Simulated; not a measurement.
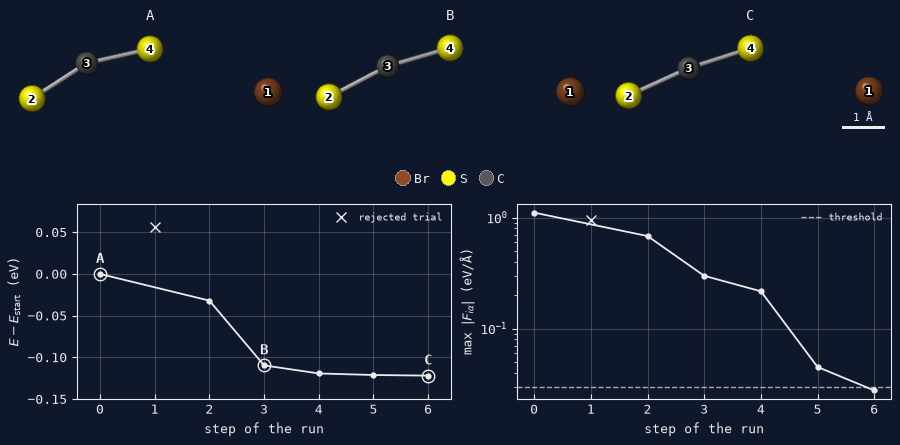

Frames of a relaxation of CS₂Br (charge −1) (coarse preliminary run), marked on the history of the run. A ball-and-stick model, seen face on.

Level of theory: RKS PBE-D4/def2-SVPD.

The input:
```yaml
crystal:
  periodic: [false, false, false]
  atoms:
    - {symbol: Br, position_ang: [0.307100, -0.199100, -3.249700]}
    - {symbol: S, position_ang: [-1.061300, 0.088100, 2.304100]}
    - {symbol: C, position_ang: [0.047100, 0.129500, 1.176600]}
    - {symbol: S, position_ang: [0.707000, -0.018500, -0.231000]}
basis:
  gaussian: {orbitals: def2-SVPD}
total_charge: -1
hamiltonian: {xc: pbe, dispersion: d4}
relax: {f_tol: 0.03, max_steps: 250}
```

Run as
```bash
dft run in.yaml --threads 4 --pin off --events-out ev --progress --plain --max-ram 9574MiB
```

Q: What happens along the run?

A: After 5 accepted moves (6 points after the start) the energy has fallen by 0.122 eV. The largest force component goes from 1.1 to 0.028 eV/Å. The line search rejected the trial step at point 1 of the run. The largest move after the best rigid fit is that of C3, 0.13 Å. By element the largest moves are C 0.13 Å, S 0.11 Å, Br 0.04 Å. Near-neighbour distances that change, for instance: S2–C3 1.582 → 1.599 Å, C3–S4 1.562 → 1.570 Å. Among the angles between lasting bonds that change: S2–C3–S4 159.4° → 173.4°. Cost: 8 s on 4 threads of Arm Neoverse V1 (shared host). From step 0 to 3: C3 moves most (0.09 Å), energy −0.110 eV. From step 3 to 6: C3 moves most (0.05 Å), energy −0.012 eV.

Limits of the set-up: the start holds two separate molecules, 3.1 Å apart at their closest, whose relative position is a soft coordinate.
